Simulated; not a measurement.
# HfNCl: a trial structure relaxed, part 2 of 4

Where does HfNCl go from the start given, KLiSe type (P4/nmm, No. 129)?

DFT PBE, scalar-relativistic, plane waves, PAW.

## Step 3: Rough relaxation on the coarse mesh

File input.yaml:

```yaml
crystal:
  lattice:
    - [4.0134480222, 0.0, 0.0]
    - [0.0, 4.0134480222, 0.0]
    - [0.0, 0.0, 6.4337784212]
  atoms:
    - { symbol: Hf, position: [0.5, 0.0, 0.6453] }
    - { symbol: Hf, position: [0.0, 0.5, 0.3547] }
    - { symbol: "N", position: [0.0, 0.0, 0.0] }
    - { symbol: "N", position: [0.5, 0.5, 0.0] }
    - { symbol: Cl, position: [0.5, 0.0, 0.1996] }
    - { symbol: Cl, position: [0.0, 0.5, 0.8004] }
basis:
  ecutwfc: 420
kpoints:
  mp_grid: { grid: [4, 4, 4] }
hamiltonian:
  xc: pbe
scf:
  occupations: { method: gaussian, width: 0.1 }
  lower_state_search: "off"
output:
  forces: true
  stress: true
  eigenvalues: true
relax:
  adjacent_minimum: "off"
  f_tol: 0.04
  max_steps: 70
  cell: { stress_tol: 0.4 }
```

Run with:

```bash
$ dft run input.yaml --threads 1 --pin off --max-ram 2560MiB --backend cpu --events-out ev --progress --plain --runs-dir out
```

Output:

```text
Warning: RAYON_NUM_THREADS=1 ignored (pool sized by the plan → 1); use --threads N
Engine: dft, aarch64-unknown-linux-gnu
Pseudopotentials: kind: paw
Pseudopotential: Hf, paw, valence charge 26, recommended cutoff 420 eV (normal), Hf.paw
Pseudopotential: N, paw, valence charge 5, recommended cutoff 420 eV (normal), N.paw
Pseudopotential: Cl, paw, valence charge 7, recommended cutoff 420 eV (normal), Cl.paw
Functional definition: PBE
  parameter kappa = 0.804
  parameter beta = 0.06672455060314922
  exchange = pbe_x(kappa = kappa, mu = beta*pi^2/3)
  correlation = pbe_c(beta = beta)
Crystal: 6 atoms, lattice volume = 103.634 Å³
Basis set: ecut = 420 eV, 2045 PW (Γ), exchange–correlation on 54×54×90 points (8 copies of the dense FFT grid, shifted against one another)
Bands: 46, of which v1, the nominal top of the filled ones, is band 38 counted from 1 (37 counted from 0)
Symmetry: 16 space group operations
Space group: P4/nmm (ITA 129), of the structure as read, at distance tolerance 4.7e-5 Å
k-points: 18 of 64
Non-local potential: Hf, projectors of the file, l = 0: 3, l = 1: 2, l = 2: 2, l = 3: 3
Non-local potential: N, projectors of the file, l = 0: 2, l = 1: 2, l = 2: 1
Non-local potential: Cl, projectors of the file, l = 0: 2, l = 1: 2, l = 2: 2
PAW form: soft (Blöchl's): semilocal exchange-correlation on the pseudo side does not see the compensation charge
PAW one-centre angular grid: Hf, 590 points (default); XC on 64 Gauss nodes
PAW one-centre angular grid: N, 110 points (default); XC on 64 Gauss nodes
PAW one-centre angular grid: Cl, 110 points (default); XC on 64 Gauss nodes
Initial density: superposition of atomic densities (neutral atoms: chi_scale 0, normalization atom), corrected by the library's trained network
Initial wavefunctions: pseudopotential atomic-orbital guess
Functional: x = pbe(κ = 0.804, μ = 0.2195149727645171), c = pbe(β = 0.06672455060314922)
SCF iter   1: F=—  HF=-34360.745956 eV  |F-HF|=—  |Δ(HF+E_count)|=         —  Δρ=2.04e-2  dr2=1.26e0  ethr=1.77e-3  ⟨swp⟩=4.8  Hψ=2451  notcnv=0
preconditioner: auto → Kerker (q_TF=auto, 2.591 Å⁻¹)  [metal: Δε(μ)=0.056 eV  Ē_g=11.172 eV  σ=0.100 eV  W_gap=0.29  n_scr=36 (ndim 8)  ℏωp=28.3 eV  f_vac=0.000  D(μ)=3.79/eV (n_scr^D=36)]
SCF iter   2: F=—  HF=-34360.681165 eV  |F-HF|=—  |Δ(HF+E_count)|=   6.48e-2  Δρ=8.35e-3  dr2=2.78e-1  ethr=1.66e-3  ⟨swp⟩=1.0  Hψ=972  notcnv=0
SCF iter   3: F=—  HF=-34360.662104 eV  |F-HF|=—  |Δ(HF+E_count)|=   1.91e-2  Δρ=1.71e-3  dr2=5.63e-3  ethr=3.66e-4  ⟨swp⟩=1.3  Hψ=801  notcnv=0
SCF iter   4: F=—  HF=-34360.662054 eV  |F-HF|=—  |Δ(HF+E_count)|=   5.02e-5  Δρ=8.48e-4  dr2=7.36e-4  ethr=7.40e-6  ⟨swp⟩=2.0  Hψ=1470  notcnv=0
SCF iter   5: F=—  HF=-34360.660974 eV  |F-HF|=—  |Δ(HF+E_count)|=   1.08e-3  Δρ=3.53e-4  dr2=1.61e-4  ethr=9.69e-7  ⟨swp⟩=2.2  Hψ=1471  notcnv=0
SCF iter   6: F=—  HF=-34360.660961 eV  |F-HF|=—  |Δ(HF+E_count)|=   1.30e-5  Δρ=1.08e-4  dr2=1.34e-5  ethr=2.12e-7  ⟨swp⟩=2.0  Hψ=983  notcnv=0
SCF iter   7: F=—  HF=-34360.661017 eV  |F-HF|=—  |Δ(HF+E_count)|=   5.63e-5  Δρ=3.24e-5  dr2=1.15e-6  ethr=1.77e-8  ⟨swp⟩=2.0  Hψ=1296  notcnv=0  defer=10
SCF iter   8: F=-34360.661017 eV  HF=-34360.661017 eV  |F-HF|=1.19e-9  |Δ(HF+E_count)|=   3.55e-8  Δρ=5.07e-6  dr2=3.51e-8  ethr=1.32e-10  ⟨swp⟩=7.1  Hψ=3667  notcnv=0
SCF 1 converged in 8 iterations: F = -34360.661017 eV  dr2 = 3.51e-8
relax step   1: F+E_penalty+E_count = -34360.66101685 eV  Δ(F+E_penalty+E_count) = +0.000e0 eV  max|allowed force component| = 2.845e0 eV/Å  Δτ_max = 0.0000 Å  P = -13.101 GPa  Ω = 103.634 Å³  (8 SCF iters, dr2 threshold 1.00e-7 eV, accepted)
Crystal: 6 atoms, lattice volume = 94.832 Å³
Basis set: ecut = 420 eV, 1837 PW (Γ), exchange–correlation on 54×54×90 points (8 copies of the dense FFT grid, shifted against one another)
Initial density: handed on by an earlier stage of this run
Initial wavefunctions: those handed on with the density
SCF iter   1: F=—  HF=-34364.928680 eV  |F-HF|=—  |Δ(HF+E_count)|=         —  Δρ=7.15e-2  dr2=1.66e1  ethr=3.10e-3  ⟨swp⟩=8.3  Hψ=3113  notcnv=0
preconditioner: auto → Kerker (q_TF=auto, 2.629 Å⁻¹)  [metal: Δε(μ)=0.027 eV  Ē_g=15.391 eV  σ=0.100 eV  W_gap=0.15  n_scr=36 (ndim 8)  ℏωp=32.4 eV  f_vac=0.000  D(μ)=4.56/eV (n_scr^D=36)]
SCF iter   2: F=—  HF=-34363.937526 eV  |F-HF|=—  |Δ(HF+E_count)|=   9.91e-1  Δρ=3.42e-2  dr2=4.98e0  ethr=3.10e-3  ⟨swp⟩=2.4  Hψ=1082  notcnv=0  defer=47
SCF iter   3: F=—  HF=-34363.478948 eV  |F-HF|=—  |Δ(HF+E_count)|=   4.59e-1  Δρ=7.70e-3  dr2=7.36e-2  ethr=3.10e-3  ⟨swp⟩=3.0  Hψ=1091  notcnv=0  defer=47
SCF iter   4: F=—  HF=-34363.476223 eV  |F-HF|=—  |Δ(HF+E_count)|=   2.73e-3  Δρ=4.20e-3  dr2=3.25e-2  ethr=9.68e-5  ⟨swp⟩=2.3  Hψ=1833  notcnv=0  defer=42
SCF iter   5: F=—  HF=-34363.443143 eV  |F-HF|=—  |Δ(HF+E_count)|=   3.31e-2  Δρ=1.62e-3  dr2=3.55e-3  ethr=4.28e-5  ⟨swp⟩=2.0  Hψ=1470  notcnv=0  defer=42
SCF iter   6: F=—  HF=-34363.442451 eV  |F-HF|=—  |Δ(HF+E_count)|=   6.92e-4  Δρ=5.59e-4  dr2=3.58e-4  ethr=4.67e-6  ⟨swp⟩=2.0  Hψ=1384  notcnv=0  defer=42
SCF iter   7: F=—  HF=-34363.442423 eV  |F-HF|=—  |Δ(HF+E_count)|=   2.77e-5  Δρ=1.74e-4  dr2=5.19e-5  ethr=4.71e-7  ⟨swp⟩=2.0  Hψ=1376  notcnv=0  defer=42
SCF iter   8: F=—  HF=-34363.442389 eV  |F-HF|=—  |Δ(HF+E_count)|=   3.44e-5  Δρ=3.94e-5  dr2=1.74e-6  ethr=6.83e-8  ⟨swp⟩=2.0  Hψ=1469  notcnv=0  defer=42
SCF iter   9: F=-34363.442388 eV  HF=-34363.442388 eV  |F-HF|=4.01e-8  |Δ(HF+E_count)|=   5.70e-7  Δρ=1.18e-5  dr2=8.71e-8  ethr=7.89e-10  ⟨swp⟩=11.6  Hψ=4575  notcnv=0
the search or the solves at the SCF's close seem to have found levels that the self-consistency loop had missed (the run counts 1). By its estimate they hold under 1e-12 electrons; where the run keeps them, the occupations were computed again with them
SCF 2 converged in 9 iterations: F = -34363.442388 eV  dr2 = 8.71e-8
relax step   2: F+E_penalty+E_count = -34363.44238825 eV  Δ(F+E_penalty+E_count) = -2.781e0 eV  max|allowed force component| = 3.172e0 eV/Å  Δτ_max = 0.1835 Å  P = -10.725 GPa  Ω = 94.832 Å³  energy of the carried Pulay correction = +1.024e-2 eV  (9 SCF iters, dr2 threshold 6.00e-7 eV, accepted)
Crystal: 6 atoms, lattice volume = 89.637 Å³
Basis set: ecut = 420 eV, 1771 PW (Γ), exchange–correlation on 54×54×90 points (8 copies of the dense FFT grid, shifted against one another)
SCF iter   1: F=—  HF=-34368.486123 eV  |F-HF|=—  |Δ(HF+E_count)|=         —  Δρ=8.46e-2  dr2=2.03e1  ethr=3.10e-3  ⟨swp⟩=9.0  Hψ=3282  notcnv=0
preconditioner: auto → Resta (q_TF=auto, 2.654 Å⁻¹)  ε∞=5.4  [insulator: Δε(μ)=0.297 eV  Ē_g=15.829 eV  σ=0.100 eV  W_gap=0.89  n_scr=28 (ndim 8)  ℏωp=33.3 eV  f_vac=0.000  D(μ)=0.88/eV (n_scr^D=2)  ε∞_Penn≈5.4]
SCF iter   2: F=—  HF=-34366.361990 eV  |F-HF|=—  |Δ(HF+E_count)|=    2.12e0  Δρ=1.82e-2  dr2=1.00e0  ethr=3.10e-3  ⟨swp⟩=3.3  Hψ=1334  notcnv=0  defer=55
preconditioner: auto → Kerker (q_TF=auto, 2.654 Å⁻¹)  [metal: Δε(μ)=0.042 eV  Ē_g=15.650 eV  σ=0.100 eV  W_gap=0.23  n_scr=28 (ndim 8)  ℏωp=33.3 eV  f_vac=0.000  D(μ)=4.51/eV (n_scr^D=36)]
SCF iter   3: F=—  HF=-34366.237303 eV  |F-HF|=—  |Δ(HF+E_count)|=   1.25e-1  Δρ=1.15e-2  dr2=1.03e-1  ethr=1.32e-3  ⟨swp⟩=3.6  Hψ=1220  notcnv=0  defer=45
SCF iter   4: F=—  HF=-34366.232702 eV  |F-HF|=—  |Δ(HF+E_count)|=   4.60e-3  Δρ=4.10e-3  dr2=3.71e-2  ethr=1.36e-4  ⟨swp⟩=2.1  Hψ=1563  notcnv=0  defer=45
SCF iter   5: F=—  HF=-34366.205435 eV  |F-HF|=—  |Δ(HF+E_count)|=   2.73e-2  Δρ=1.95e-3  dr2=1.00e-2  ethr=4.89e-5  ⟨swp⟩=2.3  Hψ=1503  notcnv=0  defer=45
SCF iter   6: F=—  HF=-34366.203331 eV  |F-HF|=—  |Δ(HF+E_count)|=   2.10e-3  Δρ=1.15e-3  dr2=2.80e-3  ethr=1.32e-5  ⟨swp⟩=2.0  Hψ=1328  notcnv=0  defer=45
SCF iter   7: F=—  HF=-34366.203234 eV  |F-HF|=—  |Δ(HF+E_count)|=   9.75e-5  Δρ=5.83e-4  dr2=8.46e-4  ethr=3.68e-6  ⟨swp⟩=1.3  Hψ=822  notcnv=0  defer=43
SCF iter   8: F=—  HF=-34366.203065 eV  |F-HF|=—  |Δ(HF+E_count)|=   1.68e-4  Δρ=9.04e-5  dr2=8.30e-6  ethr=1.11e-6  ⟨swp⟩=2.1  Hψ=1386  notcnv=0  defer=43
SCF iter   9: F=—  HF=-34366.203087 eV  |F-HF|=—  |Δ(HF+E_count)|=   2.18e-5  Δρ=5.86e-5  dr2=7.03e-6  ethr=1.09e-8  ⟨swp⟩=2.6  Hψ=1526  notcnv=0  defer=43
SCF iter  10: F=-34366.203086 eV  HF=-34366.203086 eV  |F-HF|=7.62e-8  |Δ(HF+E_count)|=   1.40e-6  Δρ=9.01e-6  dr2=6.93e-8  ethr=7.89e-10  ⟨swp⟩=12.2  Hψ=5102  notcnv=0
SCF 3 converged in 10 iterations: F = -34366.203086 eV  dr2 = 6.93e-8
relax step   3: F+E_penalty+E_count = -34366.20308583 eV  Δ(F+E_penalty+E_count) = -2.761e0 eV  max|allowed force component| = 4.496e0 eV/Å  Δτ_max = 0.1935 Å  P = -7.532 GPa  Ω = 89.637 Å³  energy of the carried Pulay correction = +1.672e-2 eV  (10 SCF iters, dr2 threshold 6.00e-7 eV, accepted)
[... from here on, the SCF cycles and remarks between the steps are left out ...]
relax step   4: F+E_penalty+E_count = -34369.13564670 eV  Δ(F+E_penalty+E_count) = -2.933e0 eV  max|allowed force component| = 5.840e0 eV/Å  Δτ_max = 0.1957 Å  P = -4.075 GPa  Ω = 87.034 Å³  energy of the carried Pulay correction = +2.010e-2 eV  (10 SCF iters, dr2 threshold 6.00e-7 eV, accepted)
relax step   5: F+E_penalty+E_count = -34372.11312439 eV  Δ(F+E_penalty+E_count) = -2.977e0 eV  max|allowed force component| = 5.819e0 eV/Å  Δτ_max = 0.1963 Å  P = -0.159 GPa  Ω = 85.636 Å³  energy of the carried Pulay correction = +2.196e-2 eV  (9 SCF iters, dr2 threshold 6.00e-7 eV, accepted)
relax step   6: F+E_penalty+E_count = -34374.77639914 eV  Δ(F+E_penalty+E_count) = -2.663e0 eV  max|allowed force component| = 4.259e0 eV/Å  Δτ_max = 0.1932 Å  P = +4.079 GPa  Ω = 84.715 Å³  energy of the carried Pulay correction = +2.320e-2 eV  (9 SCF iters, dr2 threshold 6.00e-7 eV, accepted)
relax step   7: F+E_penalty+E_count = -34377.20052987 eV  Δ(F+E_penalty+E_count) = -2.424e0 eV  max|allowed force component| = 3.350e0 eV/Å  Δτ_max = 0.1952 Å  P = +6.262 GPa  Ω = 85.377 Å³  energy of the carried Pulay correction = +2.231e-2 eV  (8 SCF iters, dr2 threshold 6.00e-7 eV, accepted)
relax step   8: F+E_penalty+E_count = -34378.61862329 eV  Δ(F+E_penalty+E_count) = -1.418e0 eV  max|allowed force component| = 1.584e0 eV/Å  Δτ_max = 0.2000 Å  P = +4.324 GPa  Ω = 88.053 Å³  energy of the carried Pulay correction = +1.877e-2 eV  (8 SCF iters, dr2 threshold 6.00e-7 eV, accepted)
relax step   9: F+E_penalty+E_count = -34379.02948711 eV  Δ(F+E_penalty+E_count) = -4.109e-1 eV  max|allowed force component| = 2.254e-1 eV/Å  Δτ_max = 0.1784 Å  P = +0.424 GPa  Ω = 92.326 Å³  energy of the carried Pulay correction = +1.332e-2 eV  (8 SCF iters, dr2 threshold 6.00e-7 eV, accepted)
relax step  10: F+E_penalty+E_count = -34379.03334256 eV  Δ(F+E_penalty+E_count) = -3.855e-3 eV  max|allowed force component| = 4.654e-2 eV/Å  Δτ_max = 0.0123 Å  P = -0.242 GPa  Ω = 92.362 Å³  energy of the carried Pulay correction = +1.328e-2 eV  (6 SCF iters, dr2 threshold 6.00e-7 eV, accepted)
relax step  11: F+E_penalty+E_count = -34379.03521395 eV  Δ(F+E_penalty+E_count) = -1.871e-3 eV  max|allowed force component| = 4.620e-2 eV/Å  Δτ_max = 0.0036 Å  P = +0.057 GPa  Ω = 92.143 Å³  energy of the carried Pulay correction = +1.355e-2 eV  (5 SCF iters, dr2 threshold 6.00e-7 eV, accepted)
relax step  12: F+E_penalty+E_count = -34379.03948073 eV  Δ(F+E_penalty+E_count) = -4.267e-3 eV  max|allowed force component| = 4.669e-2 eV/Å  Δτ_max = 0.0141 Å  P = +0.453 GPa  Ω = 91.837 Å³  energy of the carried Pulay correction = +1.394e-2 eV  (6 SCF iters, dr2 threshold 6.00e-7 eV, accepted)
relax step  13: F+E_penalty+E_count = -34379.04086735 eV  Δ(F+E_penalty+E_count) = -1.387e-3 eV  max|allowed force component| = 6.933e-3 eV/Å  Δτ_max = 0.0123 Å  P = -0.061 GPa  Ω = 92.298 Å³  energy of the carried Pulay correction = +1.336e-2 eV  (5 SCF iters, dr2 threshold 6.00e-7 eV, accepted)
Initial wavefunctions: pseudopotential atomic-orbital guess (no wavefunctions were taken with the density)
iter 1 solved again at ethr=1.05e-7 eV; its pass at ethr=3.10e-3 eV (dr2=7.98e-5 eV) is discarded
SCF iter   1: F=—  HF=-34379.030830 eV  |F-HF|=—  |Δ(HF+E_count)|=         —  Δρ=3.38e-4  dr2=1.51e-5  ethr=1.05e-7  ⟨swp⟩=3.0  Hψ=4889  notcnv=0
preconditioner: auto → Resta (q_TF=auto, 2.641 Å⁻¹)  ε∞=4.9  [insulator: Δε(μ)=2.193 eV  Ē_g=16.514 eV  σ=0.100 eV  W_gap=1.00  n_scr=36 (ndim 8)  ℏωp=32.8 eV  f_vac=0.004  D(μ)=0.00/eV (n_scr^D=0)  ε∞_Penn≈4.9]
SCF iter   2: F=—  HF=-34379.030854 eV  |F-HF|=—  |Δ(HF+E_count)|=   2.39e-5  Δρ=1.84e-4  dr2=7.64e-6  ethr=1.99e-8  ⟨swp⟩=2.0  Hψ=1512  notcnv=0
SCF iter   3: F=—  HF=-34379.030854 eV  |F-HF|=—  |Δ(HF+E_count)|=   5.00e-7  Δρ=9.36e-5  dr2=1.20e-6  ethr=1.01e-8  ⟨swp⟩=2.0  Hψ=1308  notcnv=0
SCF iter   4: F=—  HF=-34379.030863 eV  |F-HF|=—  |Δ(HF+E_count)|=   8.38e-6  Δρ=5.75e-6  dr2=3.45e-8  ethr=1.57e-9  ⟨swp⟩=2.0  Hψ=1334  notcnv=0
SCF iter   5: F=—  HF=-34379.030863 eV  |F-HF|=—  |Δ(HF+E_count)|=   2.89e-8  Δρ=3.68e-6  dr2=1.02e-8  ethr=4.54e-11  ⟨swp⟩=2.0  Hψ=1510  notcnv=0
SCF iter   6: F=-34379.030863 eV  HF=-34379.030863 eV  |F-HF|=6.84e-10  |Δ(HF+E_count)|=   1.36e-9  Δρ=1.06e-6  dr2=1.40e-9  ethr=5.05e-12  ⟨swp⟩=4.1  Hψ=2892  notcnv=0
SCF 14 converged in 6 iterations: F = -34379.030863 eV  dr2 = 1.40e-9
relax step  14: F+E_penalty+E_count = -34379.03086289 eV  Δ(F+E_penalty+E_count) = +1.000e-2 eV  max|allowed force component| = 7.003e-3 eV/Å  Δτ_max = 0.0000 Å  P = -0.179 GPa  Ω = 92.298 Å³  stress off target by 2.46e-1 GPa  SCF on the basis re-selected at this cell (its energy is not comparable with the rows above)  (6 SCF iters)
basis re-selected at this cell: Δ(F+E_penalty+E_count) = +1.000e-2 eV, ΔP = -0.117 GPa vs the last step (what re-selecting the basis moved, of the pressure what is left beyond the Pulay correction that the steps carried, after the strain that the cell walked since its last selection, with what the two solves' SCF thresholds leave and, on support functions, any second-order correction that the steps lacked; it is no measure of the basis error at this ecutwfc). This SCF's stress stands 2.46e-1 GPa from its target on what of the cell is left free (relax.cell.stress_tol is 4.00e-1 GPa) and its largest allowed force component is 7.00e-3 eV/Å (relax.f_tol is 4.00e-2 eV/Å): within both
SCF converged after 6 iterations
Free energy (F): -34379.030863 eV
Harris-Foulkes:  -34379.030863 eV  (|F-HF|=6.84e-10)
Internal energy: -34379.030863 eV  (E = F + TS)
E sigma→0 (E₀):  -34379.030863 eV
Fermi energy:    14.240284 eV
--- Per-component energies (eV) ---
  E_band       = -117.827694
  E_kinetic    = 1426.731050
  E_local      = -14159.374854  (includes V_loc(G=0)·N_el)
  E_nonlocal   = -2339.172636
  E_hartree    = 6531.487324
  E_xc         = -934.850312
  E_vxc        = -929.884011  (∫ρ·V_xc dr)
  E_paw        = -15425.451349  (= ΣΔE_a)
  E_vpaw       = 2820.895756  (= ΣTr[D̂ρ^β])
  E_aug_tail   = 0.000374  (compensation charges beyond the density's cutoff)
  E_ewald      = -9478.400460
  E_smearing   = -0.000000  (= −TS)
  E_closure    = 0.000000  (closes the sum)
  Σ components = -34379.030863   (vs F -34379.030863, Δ=0.00e0)
--- Forces (eV/Å), atoms counted from 1 ---
  atom   1  Hf     0.00000000     0.00000000     0.00234965
  atom   2  Hf     0.00000000     0.00000000    -0.00234965
  atom   3  N      0.00000000     0.00000000    -0.00000000
  atom   4  N      0.00000000     0.00000000     0.00000000
  atom   5  Cl    -0.00000000     0.00000000    -0.00700263
  atom   6  Cl    -0.00000000     0.00000000     0.00700263
  max |Σ_I F_I| component: 8.67e-19 eV/Å
--- Stress (GPa, compression-positive) ---
       -0.245782       0.000000       0.000000
        0.000000      -0.245782       0.000000
        0.000000       0.000000      -0.044290
  P = ⅓ Tr σ = -0.1786 GPa (-1.786 kbar)
--- Band table (eV; the first three rows and the last of 18) ---
  k-point 0: bands = ["-48.4972", "-48.4724", "-17.4143", "-17.1926", "-17.1673", "-17.1673", "-16.9905", "-16.9905", "-2.9385", "-1.1829", "-0.5545", "0.2588", "1.5521", "1.5527", "1.5527", "1.5671", "1.5687", "1.5687", "1.6014", "1.6051", "1.6128", "1.6252", "1.6252", "1.6375", "1.6375", "1.9426", "7.9158", "9.1024", "9.1024", "9.3442", "9.3442", "9.5046", "10.0974", "10.7743", "11.2501", "11.2501", "12.8147", "12.8147", "15.3326", "16.7041", "16.9072", "17.5806", "17.6606", "18.1251", "19.0004", "19.0004"]
  k-point 1: bands = ["-48.4972", "-48.4724", "-17.4123", "-17.1953", "-17.1672", "-17.1672", "-16.9907", "-16.9907", "-2.8499", "-1.3760", "-0.4570", "0.2590", "1.5490", "1.5526", "1.5526", "1.5672", "1.5691", "1.5691", "1.6014", "1.6050", "1.6249", "1.6249", "1.6319", "1.6376", "1.6376", "1.9432", "7.7726", "9.0846", "9.0846", "9.2977", "9.2977", "9.3254", "10.0765", "11.0288", "11.3987", "11.3987", "12.7768", "12.7768", "15.3583", "16.8110", "17.3631", "17.5916", "17.9826", "18.7347", "19.0072", "19.0072"]
  k-point 2: bands = ["-48.4972", "-48.4724", "-17.4101", "-17.1980", "-17.1670", "-17.1670", "-16.9909", "-16.9909", "-2.7427", "-1.5611", "-0.3856", "0.2592", "1.5475", "1.5525", "1.5525", "1.5673", "1.5695", "1.5695", "1.6013", "1.6048", "1.6246", "1.6246", "1.6376", "1.6376", "1.6497", "1.9438", "7.6130", "9.0654", "9.0654", "9.2571", "9.2571", "9.2628", "10.0556", "11.1518", "11.5575", "11.5575", "12.7238", "12.7238", "15.3852", "17.4268", "17.5226", "17.5267", "18.9714", "19.0465", "19.0465", "19.1934"]
  k-point 17: bands = ["-48.4815", "-48.4815", "-17.3382", "-17.3382", "-17.2820", "-17.2820", "-17.0194", "-17.0194", "-1.7228", "-1.7228", "0.6905", "0.6905", "1.5353", "1.5353", "1.5455", "1.5455", "1.5689", "1.5689", "1.5788", "1.5788", "1.5844", "1.5844", "1.6334", "1.6334", "1.7926", "1.7926", "7.4723", "7.4723", "7.5780", "7.5780", "10.5083", "10.5083", "10.9298", "10.9298", "11.8196", "11.8196", "12.4129", "12.4129", "16.8094", "16.8094", "16.8783", "16.8783", "17.6249", "17.6249", "17.8512", "17.8512"]
--- Relaxed structure (13 steps of the walk, 13 accepted, 1 SCFs on fresh bases) ---
  F+E_penalty+E_count = -34379.03086289 eV   max|allowed force component| = 7.003e-3 eV/Å   (the final SCF, on the basis selected at the relaxed cell)
  cell:  # Å, volume = 92.2982 Å³
    - [3.839627171335231, 1.3164801656366801e-33, 0.0]
    - [1.2959101630486068e-33, 3.839627171335231, 0.0]
    - [0.0, 0.0, 6.260589379291277]
  atoms:
    - { symbol: Hf, position: [0.5, -5.3891556426023055e-36, 0.847007793561181] }
    - { symbol: Hf, position: [-1.5308326173189085e-34, 0.5, 0.15299220643881856] }
    - { symbol: N, position: [2.378414023601806e-34, 3.889564507269471e-35, 1.5278890651270574e-18] }
    - { symbol: N, position: [0.5, 0.5, 1.5278890651270576e-18] }
    - { symbol: Cl, position: [0.5, -2.64771559832199e-35, 0.3948766899242188] }
    - { symbol: Cl, position: [-5.860902020592394e-35, 0.5, 0.6051233100757807] }
```

Run time: 91 s. Hardware: 1 thread of Arm Neoverse V2, shared host; peak memory 0.4 GiB.

Relaxation path:

| step | E - E(step 1) (eV/cell) | largest force component (eV/Å) | pressure (GPa) | volume (Å³) |
| --- | --- | --- | --- | --- |
| 1 | 0.0000 | 2.8452 | -13.10 | 103.63 |
| 2 | -2.7814 | 3.1721 | -10.73 | 94.83 |
| 3 | -5.5421 | 4.4957 | -7.53 | 89.64 |
| 4 | -8.4746 | 5.8403 | -4.08 | 87.03 |
| 5 | -11.4521 | 5.8192 | -0.16 | 85.64 |
| 6 | -14.1154 | 4.2588 | 4.08 | 84.72 |
| 7 | -16.5395 | 3.3498 | 6.26 | 85.38 |
| 8 | -17.9576 | 1.5844 | 4.32 | 88.05 |
| 9 | -18.3685 | 0.2254 | 0.42 | 92.33 |
| 10 | -18.3723 | 0.0465 | -0.24 | 92.36 |
| 11 | -18.3742 | 0.0462 | 0.06 | 92.14 |
| 12 | -18.3785 | 0.0467 | 0.45 | 91.84 |
| 13 | -18.3799 | 0.0069 | -0.06 | 92.30 |
| 14 | -18.3698 | 0.0070 | -0.18 | 92.30 |

Step 1 is the start. Step 14 repeats the geometry before it on a plane-wave basis chosen anew for that cell, so its energy need not be comparable with the rows above.

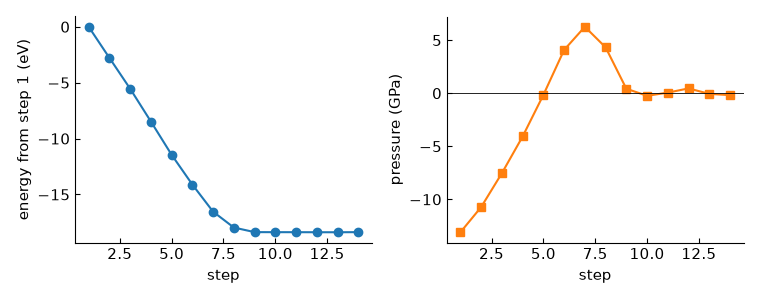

Energy and pressure along the relaxation.

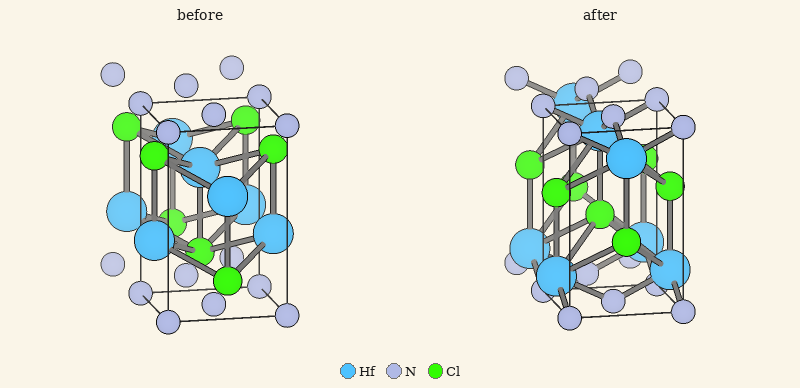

Before and after, at one scale.

|  | before | after | change |
| --- | --- | --- | --- |
| a (Å) | 4.013 | 3.840 | -4.3 % |
| b (Å) | 4.013 | 3.840 | -4.3 % |
| c (Å) | 6.434 | 6.261 | -2.7 % |
| volume (Å³/atom) | 17.27 | 15.38 | -10.9 % |
| shortest distance (Å) | 2.382 | 2.145 | -9.9 % |
| space group (0.01 Å) | P4/nmm | P4/nmm | same |

Forces and stress were held to the start's 16 operations: a distortion of lower symmetry was not tested.

(Part 2 of 4 ends here.)
